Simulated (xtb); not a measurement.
Frequency calculation, with input and output: Si₂H₄ClOF (charge −1) (part 1 of 2)

- system: Si₂H₄ClOF, charge −1, multiplicity 2
- method: GFN1-xTB, ALPB solvent benzene (xtb 6.7.1)

The geometry was optimised with GFN1-xTB/ALPB(benzene).

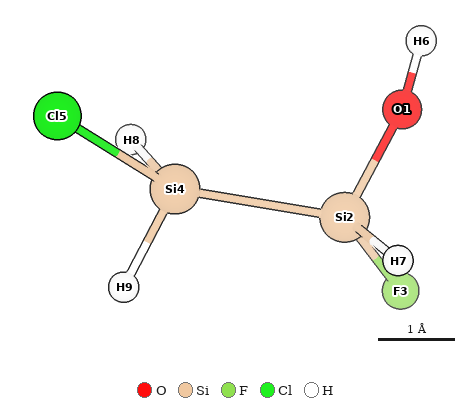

**Figure 1.** The input geometry (ball-and-stick view, seen at a tilt; atoms are numbered from 1 in the order of the input).

## Input (struc.tmol)
```
$coord
     -0.922035170727      3.473524486936     -1.280780778226  o
      0.389831602249      0.731437393798     -1.813211113840  si
     -0.517558191013      0.208172229889     -4.799035082532  f
      0.068011243225     -1.786641564527      1.743461322580  si
      1.138786757222     -2.320886037220      5.937557278097  cl
     -1.703795971224      4.921338157318     -0.591692146882  h
      3.017854826505      1.346014124048     -2.418717158692  h
     -2.618234442930     -2.137601500393      2.282694672242  h
      0.908863779639     -4.326320092457      1.070133007114  h
$end
```

## File xtb.inp
```
$chrg -1
$spin 1
$end
```

Run as:
```bash
xtb struc.tmol --input xtb.inp --hess --gfn 1 --dipole --alpb benzene > xtb.out 2> xtb.err
```

## The program's output
```
* xtb version 6.7.1
   ID    Z sym.   atoms
    1    8 o      1
    2   14 si     2, 4
    3    9 f      3
    4   17 cl     5
    5    1 h      6-9

           -------------------------------------------------
          |                Calculation Setup                |
           -------------------------------------------------

          program call               : xtb struc.tmol --input xtb.inp --hess --gfn 1 --dipole --alpb benzene
          coordinate file            : struc.tmol
          omp threads                :                     1

           -------------------------------------------------
          |                 G F N 1 - x T B                 |
           -------------------------------------------------

      * Hamiltonian:
        H0-scaling (s, p, d)           1.850000    2.250000    2.000000
        zeta-weighting                 0.000000
      * Dispersion:
        s8                             2.400000
        a1                             0.630000
        a2                             5.000000
        s9                             0.000000
      * Repulsion:
        kExp                           1.500000
        rExp                           1.000000
      * Coulomb:
        alpha                          2.000000
        third order                    atomic
        anisotropic                    false
      * Halogen bond correction:
        rad-scale                      1.300000
        damping                        0.440000

      * Solvation model:               ALPB
        Solvent                        benzene
        Parameter file                 internal GFN1-xTB/ALPB
        Dielectric constant                7.0000E+00
        Reference state                gsolv [1 M gas/solution]
        Free energy shift                  5.0562E-03 Eh       3.1728E+00 kcal/mol
        Temperature                        2.9815E+02 K
        Density                            8.6700E-01 kg/L
        Solvent mass                       7.8110E+01 g/mol
        Interaction kernel             P16
        Born radius scaling (c1)           1.7593E+00
        Born radii integrator          GBOBC
        Born offset                        0.0000E+00 a0       0.0000E+00 AA
        H-bond correction              false
        Ion screening                  false
        Surface tension                    1.0000E-05 Eh       1.5569E+01 dyn/cm
        Grid points                               230 per atom

          ...................................................
          :                      SETUP                      :
          :.................................................:
          :  # basis functions                  46          :
          :  # atomic orbitals                  43          :
          :  # shells                           21          :
          :  # electrons                        33          :
          :  # halogen bonds                     1          :
          :  max. iterations                   250          :
          :  Hamiltonian                  GFN1-xTB          :
          :  restarted?                      false          :
          :  GBSA solvation                   true          :
          :  PC potential                    false          :
          :  electronic temp.          300.0000000     K    :
          :  accuracy                    1.0000000          :
          :  -> integral cutoff          0.2500000E+02      :
          :  -> integral neglect         0.1000000E-07      :
          :  -> SCF convergence          0.1000000E-05 Eh   :
          :  -> wf. convergence          0.2000000E-04 e    :
          :  Broyden damping             0.4000000          :
          :  net charge                         -1          :
          :  unpaired electrons                  1          :
          ...................................................

 iter      E             dE          RMSdq      gap      omega  full diag
   1    -20.4957021 -0.204957E+02  0.649E+00    2.12       0.0  T
   2    -20.5115156 -0.158135E-01  0.379E+00    2.15       1.0  T
   3    -20.5107782  0.737336E-03  0.572E-01    2.08       1.0  T
   4    -20.5129747 -0.219651E-02  0.144E-01    2.10       1.0  T
   5    -20.5130827 -0.107962E-03  0.434E-02    2.10       1.0  T
   6    -20.5130873 -0.459396E-05  0.958E-03    2.10       3.5  T
   7    -20.5130874 -0.145123E-06  0.310E-03    2.10      10.7  T
   8    -20.5130874 -0.220317E-08  0.722E-04    2.10      46.1  T
   9    -20.5130874 -0.246927E-08  0.110E-04    2.10     301.8  T
  10    -20.5130874 -0.977352E-11  0.321E-05    2.10    1038.3  T

   *** convergence criteria satisfied after 10 iterations ***

         #    Occupation            Energy/Eh            Energy/eV
      -------------------------------------------------------------
         1        2.0000           -0.8267842             -22.4979
       ...           ...                  ...                  ...
        11        2.0000           -0.4418243             -12.0227
        12        2.0000           -0.4373389             -11.9006
        13        2.0000           -0.4346158             -11.8265
        14        2.0000           -0.4245492             -11.5526
        15        2.0000           -0.4013258             -10.9206
        16        2.0000           -0.3570941              -9.7170
        17        1.0000           -0.2400376              -6.5318 (HOMO)
        18                         -0.1627080              -4.4275 (LUMO)
        19                         -0.0881272              -2.3981
        20                         -0.0824033              -2.2423
        21                         -0.0676661              -1.8413
        22                         -0.0433107              -1.1785
       ...                                ...                  ...
        43                          1.7937960              48.8117
      -------------------------------------------------------------
                  HL-Gap            0.0773295 Eh            2.1042 eV
             Fermi-level           -0.2499693 Eh           -6.8020 eV

 SCC (total)                   0 d,  0 h,  0 min,  0.008 sec
 SCC setup                      ...        0 min,  0.000 sec (  2.231%)
 Dispersion                     ...        0 min,  0.000 sec (  0.210%)
 classical contributions        ...        0 min,  0.000 sec (  0.115%)
 integral evaluation            ...        0 min,  0.002 sec ( 22.767%)
 iterations                     ...        0 min,  0.003 sec ( 35.959%)
 molecular gradient             ...        0 min,  0.003 sec ( 37.157%)
 printout                       ...        0 min,  0.000 sec (  1.425%)

         :::::::::::::::::::::::::::::::::::::::::::::::::::::
         ::                     SUMMARY                     ::
         :::::::::::::::::::::::::::::::::::::::::::::::::::::
         :: total energy             -20.432582308314 Eh    ::
         :: w/o Gsasa/hb/shift       -20.429592788236 Eh    ::
         :: gradient norm              0.000437255774 Eh/a0 ::
         :: HOMO-LUMO gap              2.104244012944 eV    ::
         ::.................................................::
         :: SCC energy               -20.513087439611 Eh    ::
         :: -> electrostatic           0.150078358988 Eh    ::
         :: -> Gsolv                  -0.066883967084 Eh    ::
         ::    -> Gelec               -0.063894447006 Eh    ::
         ::    -> Gsasa               -0.008045678256 Eh    ::
         ::    -> Ghb                  0.000000000000 Eh    ::
         ::    -> Gshift               0.005056158178 Eh    ::
         :: repulsion energy           0.083643702278 Eh    ::
         :: dispersion energy         -0.003138570982 Eh    ::
         :: halogen bond corr.         0.000000000000 Eh    ::
         :: add. restraining           0.000000000000 Eh    ::
         :: total charge              -1.000000000000 e     ::
         :::::::::::::::::::::::::::::::::::::::::::::::::::::

           -------------------------------------------------
          |                Numerical Hessian                |
           -------------------------------------------------
step length          :   0.00500
SCC accuracy         :   0.30000
Hessian scale factor :   1.00000
frozen atoms in %    :   0.00000    0
RMS gradient         :   0.00044
estimated CPU  time      0.01 min

writing file <hessian>, containing the non-mass-weighted Hessian matrix in atomic units (Eₕ/Bohr²).

 projected vibrational frequencies (cm⁻¹)
eigval :       -0.00    -0.00    -0.00     0.00     0.00     0.00
eigval :       58.35    80.79   148.50   166.97   179.89   223.93
eigval :      242.08   297.08   314.19   469.09   617.82   735.34
eigval :      754.80   791.70   816.22   850.75   911.84  2100.34
eigval :     2117.61  2130.78  3860.53
           -------------------------------------------------
          |                Property Printout                |
           -------------------------------------------------

    * Orbital Energies and Occupations

         #    Occupation            Energy/Eh            Energy/eV
      -------------------------------------------------------------
         1        2.0000           -0.8267836             -22.4979
       ...           ...                  ...                  ...
         5        2.0000           -0.5456603             -14.8482
         6        2.0000           -0.5047419             -13.7347
         7        2.0000           -0.5007726             -13.6267
         8        2.0000           -0.4918702             -13.3845
         9        2.0000           -0.4707019             -12.8085
        10        2.0000           -0.4607588             -12.5379
        11        2.0000           -0.4418243             -12.0227
        12        2.0000           -0.4373388             -11.9006
        13        2.0000           -0.4346157             -11.8265
        14        2.0000           -0.4245492             -11.5526
        15        2.0000           -0.4013257             -10.9206
        16        2.0000           -0.3570941              -9.7170
        17        1.0000           -0.2400375              -6.5318 (HOMO)
        18                         -0.1627080              -4.4275 (LUMO)
        19                         -0.0881273              -2.3981
        20                         -0.0824038              -2.2423
        21                         -0.0676660              -1.8413
        22                         -0.0433105              -1.1785
        23                         -0.0277691              -0.7556
        24                          0.0008416               0.0229
        25                          0.0066066               0.1798
        26                          0.0079966               0.2176
        27                          0.0399586               1.0873
        28                          0.0408926               1.1127
       ...                                ...                  ...
        43                          1.7937961              48.8117
      -------------------------------------------------------------
                  HL-Gap            0.0773295 Eh            2.1042 eV
             Fermi-level           -0.2499693 Eh           -6.8020 eV
```

Time and hardware: the xtb run behind this (9 atoms in its input) took 0.4 s of wall time on one thread of Arm Neoverse V2. The host was shared with other jobs, which can slow a run.
